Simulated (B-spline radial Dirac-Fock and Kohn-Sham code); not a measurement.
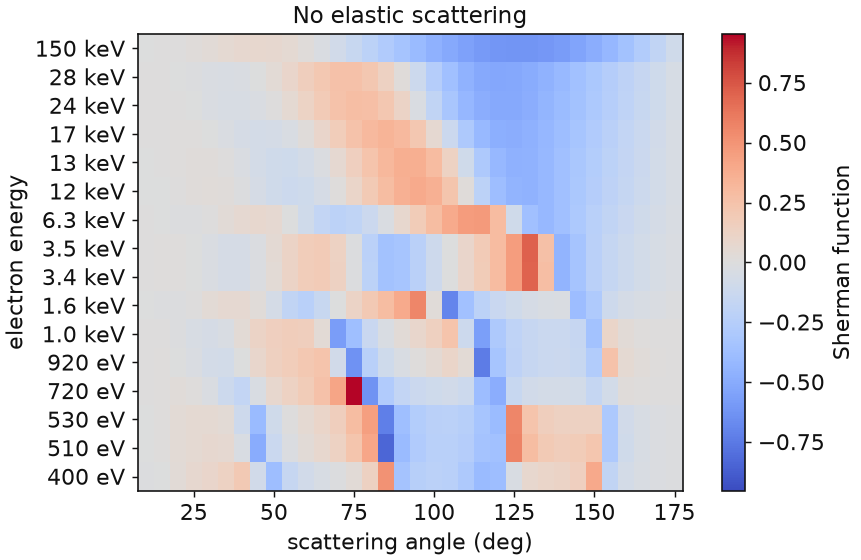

A map of the Sherman function for elastic electron scattering over angle and energy (one row an energy, not to scale). The figure is for neutral nobelium. Method: Dirac partial waves in the static Dirac–Fock field with Furness–McCarthy exchange, no polarisation or absorption (computed with a B-spline radial atomic code).

Where on the map is the spin polarisation largest?

The largest polarisation on this grid is S = 0.95 at 720 eV and 75°. At the highest energy, 150 keV, the extreme is −0.62 near 125°.
